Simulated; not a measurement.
A series of calculations on BNH6SO

### Relaxation

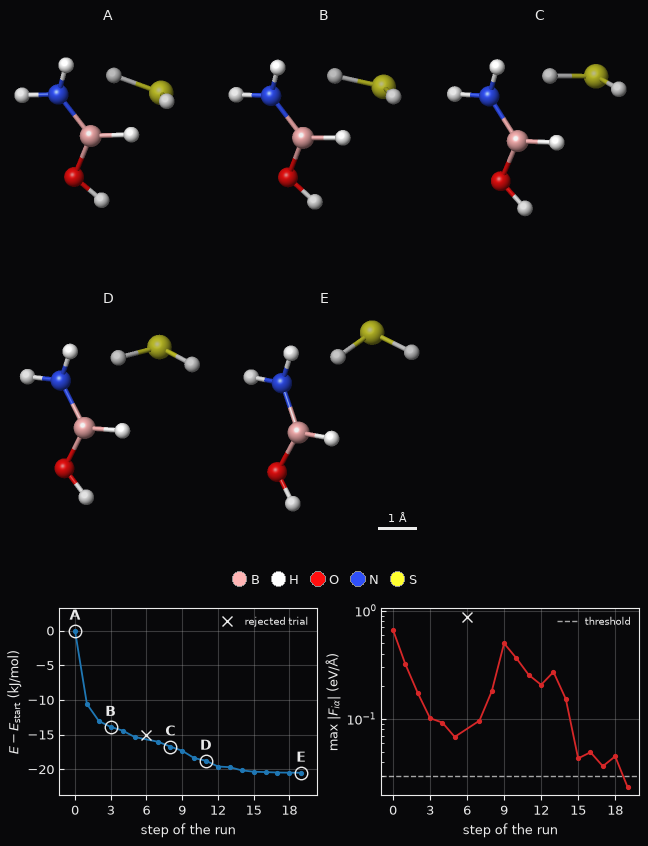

Frames of a relaxation of BNH₆SO, marked on the history of the run. The picture is a ball-and-stick view, seen at a tilt.

The run was meant to prepare an end point of a later path (reaction) calculation, from a guessed geometry; whether the relaxed structure still is that end point isn't judged here.

Method: RKS PBE/6-31G*. Settings: no spin polarisation; force threshold 0.03 eV/Å; at most 50 steps.

> What happens along the run?

Over 18 accepted moves (19 points after the start) the energy falls by 20.5 kJ/mol. Largest force component: 0.67 eV/Å at the start, 0.024 eV/Å at the end. The line search rejected the trial step at point 6 of the run, counted from 0. An H atom moves most after the best rigid fit: 1.44 Å. Largest moves by element: H 1.44 Å, S 1.18 Å, O 0.53 Å, B 0.47 Å, N 0.34 Å. Among the contacts that change: H–S 1.382 → 1.360 Å, H–S 1.359 → 1.373 Å, B–H 1.200 → 1.211 Å, B–N 1.413 → 1.421 Å. Bond angles that change, for instance: H–S–H 90.1° → 92.3°. From step 0 to 3: an H atom moves most (0.40 Å), energy −13.9 kJ/mol. From step 3 to 8: an H atom moves most (0.35 Å), energy −2.83 kJ/mol. From step 8 to 11: H and S atoms move most (0.33 Å), energy −2.05 kJ/mol. From step 11 to 19: an H atom moves most (0.42 Å), energy −1.72 kJ/mol.

```csv
step,"E − E(0), kJ/mol","largest force component, eV/Å",note
0,0.00,0.6654,
1,-10.57,0.3207,
2,-13.03,0.1744,
3,-13.89,0.1017,
4,-14.41,0.0926,
5,-15.33,0.0683,
6,-15.09,0.8836,rejected
7,-16.04,0.0965,
8,-16.72,0.1803,
9,-17.32,0.4998,
10,-18.37,0.3637,
11,-18.77,0.2551,
12,-19.60,0.2069,
13,-19.69,0.2719,
14,-20.15,0.1530,
15,-20.35,0.0433,
16,-20.40,0.0493,
17,-20.46,0.0366,
18,-20.49,0.0452,
19,-20.50,0.0236,
```

### Relaxation

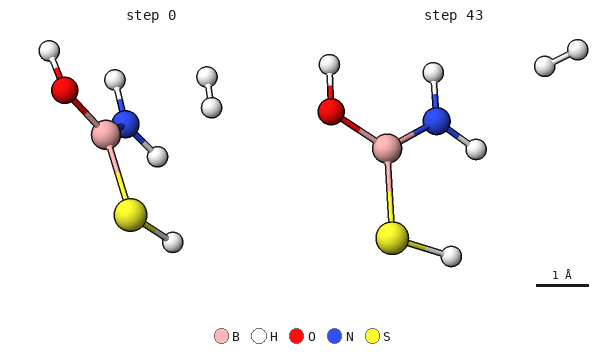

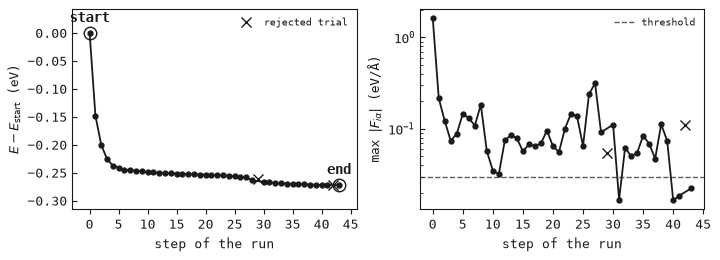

First and last geometry of a relaxation of BNH6SO, with the history of the run. The picture is a ball-and-stick view, seen from a free direction.

The run was meant to prepare an end point of a later path (reaction) calculation, from a guessed geometry; whether the relaxed structure still is that end point isn't judged here.

Computed with an electronic-structure code, RKS PBE/6-31G*.

The input:
```yaml
crystal:
  periodic: [false, false, false]
  atoms:
    - { symbol: B, position_ang: [-0.044563, 0.59365, -0.414672] }
    - { symbol: H, position_ang: [-0.267035, -0.170972, 1.852371] }
    - { symbol: O, position_ang: [1.187077, -0.021947, -0.487681] }
    - { symbol: H, position_ang: [1.125438, -0.913565, -0.87878] }
    - { symbol: "N", position_ang: [-1.268552, 0.001546, -0.820949] }
    - { symbol: H, position_ang: [-1.351148, -0.972412, -1.106491] }
    - { symbol: H, position_ang: [-2.16632, 0.462739, -0.720409] }
    - { symbol: S, position_ang: [0.057621, 2.365713, 0.197199] }
    - { symbol: H, position_ang: [-1.281229, 2.601798, 0.22722] }
    - { symbol: H, position_ang: [-0.158389, 0.51255, 2.023093] }
basis:
  gaussian: { orbitals: "6-31G*" }
hamiltonian:
  xc: pbe
relax:
  f_tol: 0.03
  max_steps: 50
```

Run as
```bash
dft run input.yaml --threads 1 --pin off --max-ram 2048MiB --backend cpu --events-out ev --progress --plain --runs-dir out
```

**What do the curves and the structures tell?**

It converged. After 41 accepted moves (43 points after the start) the energy has fallen by 0.272 eV. Largest force component: 1.6 eV/Å at the start, 0.022 eV/Å at the end. The line search rejected the trial steps at points 29, 42 of the run, counted from 0. The forces were under the threshold at step 31 (counted from 0), but the run went on from there. The atom that moves furthest after the best rigid fit is H2 (1.43 Å). Largest moves by element: H 1.43 Å, S 0.95 Å, O 0.84 Å, B 0.48 Å, N 0.47 Å. Some distances before and after: H2–H10 0.713 → 0.753 Å, B1–S8 1.878 → 1.852 Å, B1–N5 1.419 → 1.424 Å.

```csv
step,"E − E(0), eV","largest force component, eV/Å",note
0,0.0000,1.6365,
1,-0.1481,0.2172,
2,-0.1999,0.1220,
3,-0.2252,0.0741,
4,-0.2371,0.0890,
5,-0.2405,0.1457,
6,-0.2440,0.1320,
7,-0.2456,0.1088,
8,-0.2461,0.1839,
9,-0.2473,0.0572,
10,-0.2485,0.0350,
12,-0.2497,0.0752,
13,-0.2501,0.0851,
15,-0.2513,0.0568,
17,-0.2521,0.0649,
19,-0.2529,0.0959,
20,-0.2532,0.0648,
22,-0.2543,0.1011,
24,-0.2553,0.1375,
26,-0.2572,0.2400,
27,-0.2580,0.3157,
29,-0.2601,0.0544,rejected
31,-0.2672,0.0169,
33,-0.2682,0.0503,
34,-0.2691,0.0548,
36,-0.2700,0.0689,
38,-0.2710,0.1122,
40,-0.2715,0.0166,
41,-0.2717,0.0187,
43,-0.2719,0.0224,
```

Limits of the set-up: the start holds two separate molecules, 2.4 Å apart at their closest, whose relative position is a soft coordinate and is computed without a dispersion correction.

### Path

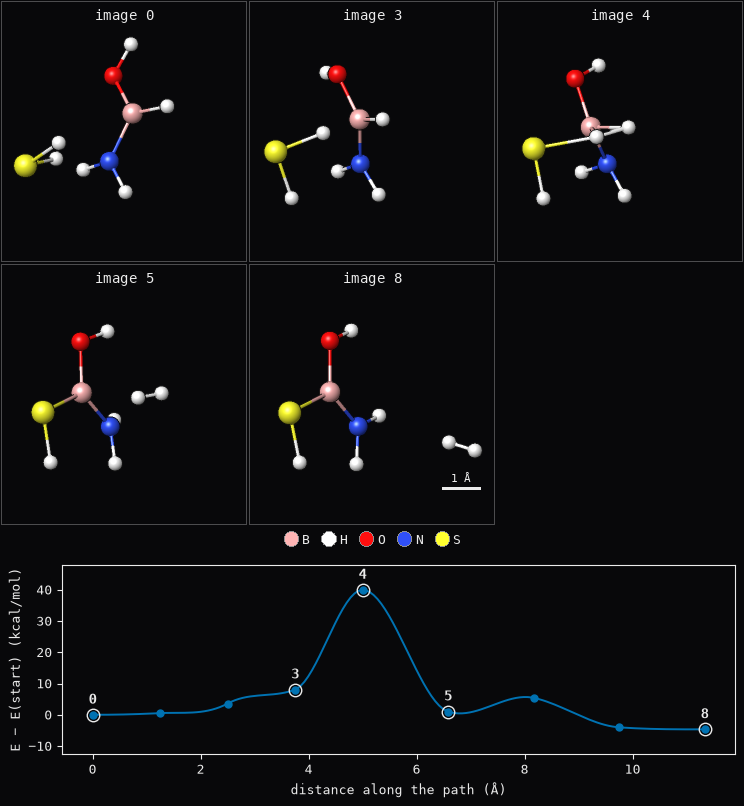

A search for the minimum-energy path of BNH₆SO, made up at the start of BNH₄O and H₂S by the nudged elastic band. Images are numbered from 0 (start) to 8 (end). Style: ball-and-stick. Shown from a free direction.

Method: RKS PBE/6-31G* in the program. Set-up: 7 movable images; climbing image; force threshold 0.05 eV/Å; iteration limit 55; starting path through a guess of the saddle point.

**Describe the mechanism and the energy profile.**

Forward barrier 40.0 kcal/mol, backward barrier 44.6 kcal/mol, with image 4 at the top; the reaction energy is −4.7 kcal/mol. The profile has 2 maxima (images 4, 6) with a dip at image 5 (+1.0 kcal/mol), so the process runs in steps. The path has more than one stage, and so few images may leave a stage unresolved. Breaking: B–H (1.21 → 4.21 Å), H–S (1.36 → 4.44 Å). Forming: B–S (4.20 → 1.85 Å), H–H (4.16 → 0.75 Å). The band converged in 30 iterations. The largest component of the band force went from 39 to 0.047 eV/Å. The climbing image converged on the top of the path. Its vibrational analysis gives one imaginary mode (876i cm⁻¹), as a transition state must have.

Limits of the set-up: the start holds two separate molecules, 2.2 Å apart at their closest, whose relative position is a soft coordinate and is computed without a dispersion correction.

Cost: 7.6 min on 1 thread of Arm Neoverse V2, with other jobs on the host, peak memory 0.12 GiB.
